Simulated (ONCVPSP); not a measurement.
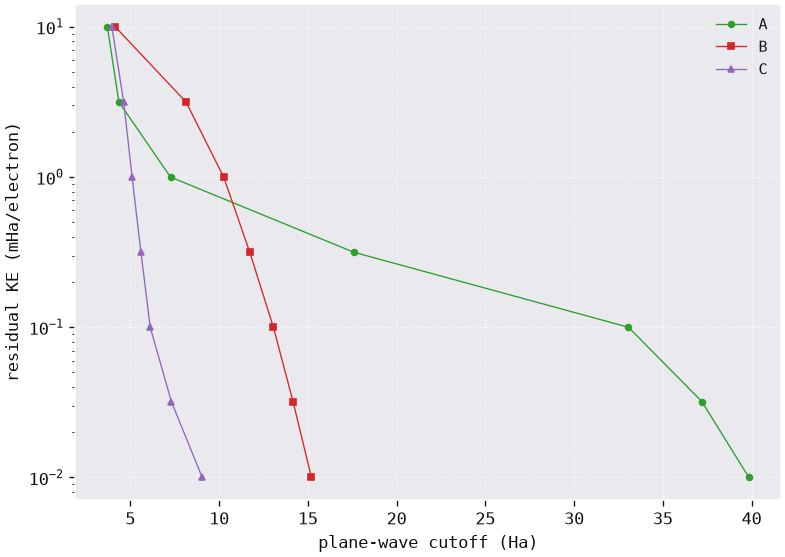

The residual kinetic energy of the 6p3/2 wave for 3 variants of one potential.

Base settings:

Input of ONCVPSP 4.0.1:

```
# ATOM AND REFERENCE CONFIGURATION
# atsym  z   nc   nv     iexc    psfile
  Cm 96.00   13    5  -116133      upf
#
#   n    l    f
    1    0    2.00
    2    0    2.00
    2    1    6.00
    3    0    2.00
    3    1    6.00
    3    2   10.00
    4    0    2.00
    4    1    6.00
    4    2   10.00
    4    3   14.00
    5    0    2.00
    5    1    6.00
    5    2   10.00
    5    3    7.00
    6    0    2.00
    6    1    6.00
    6    2    1.00
    7    0    2.00
#
# PSEUDOPOTENTIAL AND OPTIMIZATION
# lmax
    3
#
#   l,   rc,      ep,       ncon, nbas, qcut
    0    2.50    0.00    4    8    4.30
    1    2.90    0.00    5   10    4.90
    2    3.40    0.00    5    9    3.70
    3    1.10    0.00    4    8    9.80
#
# LOCAL POTENTIAL
# lloc, lpopt,  rc(5),   dvloc0
    4    5    0.80    1.00
#
# VANDERBILT-KLEINMAN-BYLANDER PROJECTORs
# l, nproj, debl
    0    2    1.90
    1    1    2.90
    2    2    1.70
    3    2    0.60
#
# MODEL CORE CHARGE
# icmod, fcfact, rcfact
    0    0.00    0.00
#
# LOG DERIVATIVE ANALYSIS
# epsh1, epsh2, depsh
   -4.00    5.00    0.02
#
# OUTPUT GRID
# rlmax, drl
    6.00    0.01
#
# TEST CONFIGURATIONS
# ncnf
    4
# nvcnf
#   n    l    f
    5
    5    3    7.00
    6    0    2.00
    6    1    6.00
    6    2    1.00
    7    0    1.00
#
    5
    5    3    7.00
    6    0    2.00
    6    1    6.00
    6    2    1.00
    7    0    0.00
#
    5
    5    3    7.00
    6    0    2.00
    6    1    6.00
    6    2    0.00
    7    0    0.00
#
    5
    5    3    7.00
    6    0    2.00
    6    1    6.00
    6    2    0.00
    7    0    2.00
#
```

Command:
```bash
oncvpspr.x < Cm.dat > Cm.out
```

Functional and relativity: PBEsol, fully relativistic.

Question: The variants differ in the qcut of the p channel: 2.90 1/bohr, 3.60 1/bohr, 6.30 1/bohr. Which curve belongs to which value?

Answer: A: 2.90 1/bohr; B: 6.30 1/bohr; C: 3.60 1/bohr.

Of the 4 potentials behind this page, the base run counted, 4 are unsound (ghost states, missed reference levels or an overlap that isn't positive definite).

Time and hardware: 4 timed runs behind this took 9.9 to 10 s of wall time each, on one thread (processor not recorded).
